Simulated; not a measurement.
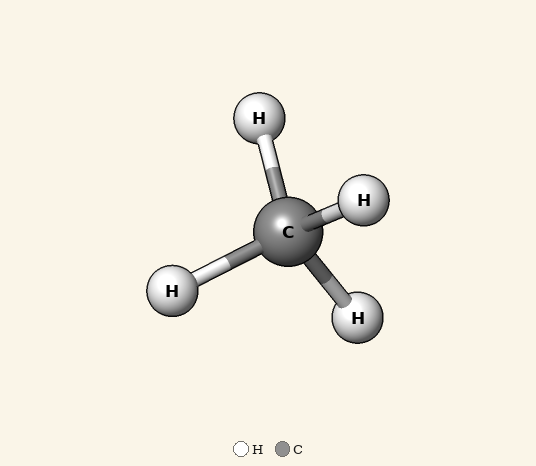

Sticks follow a distance rule. Harmonic vibrations computed with RKS PBE0-D4/def2-TZVP at a stationary point of the same level.

**Minimum or transition state?**

A minimum: no imaginary frequency, and the lowest mode lies at 1326 cm⁻¹.

**How many vibrational modes are there, and where do they lie?**

9 modes: 1326, 1326, 1326, 1551, 1551, 3047, 3168, 3168, 3168 cm⁻¹.

The PBE0-D4/def2-TZVP vibrational analysis behind this (5 atoms in its input) needed 3.2 s (wall time) on 4 threads of Arm Neoverse N1. The host was shared with other jobs. The program was a development build.
